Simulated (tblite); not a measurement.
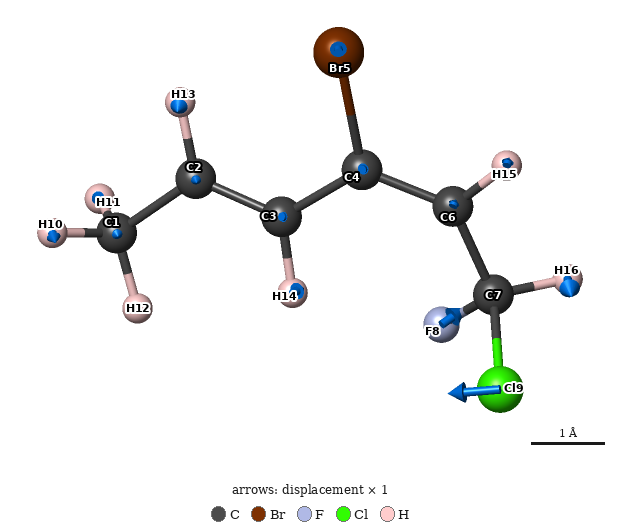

This is a relaxation of C₆H₇BrClF. The starting structure is drawn; blue arrows show the displacements, at their true length. The two geometries are superimposed by the best rigid fit.

Style: ball-and-stick. Shown at a tilt.

Computed with GFN2-xTB geometry optimisation, gas phase in tblite 0.8.0. 

> Atoms of which element are displaced furthest, and by how much?

Chlorine: up to 0.75 Å, against 0.50 Å for hydrogen.

> What happened in the run?

After 79 geometry steps the energy has fallen by 2.82 kcal/mol. The atom that moves furthest after the best rigid fit is Cl9 (0.75 Å). Largest moves by element: Cl 0.75 Å, H 0.50 Å, F 0.44 Å, Br 0.27 Å, C 0.12 Å. Among the contacts that change: C7–Cl9 1.766 → 1.811 Å, C3–C4 1.460 → 1.440 Å, C4–Br5 1.891 → 1.910 Å, C1–C2 1.502 → 1.483 Å. Among the angles between lasting bonds that change: C4–C6–C7 129.6° → 124.8°, C4–C6–H15 117.3° → 120.3°, C6–C7–H16 109.2° → 112.1°. Among other motions, groups turn about C6–C7 by about 25°. Cost: 2.4 s on 1 thread of Intel(R) Xeon(R) Processor @ 2.50GHz (shared host).
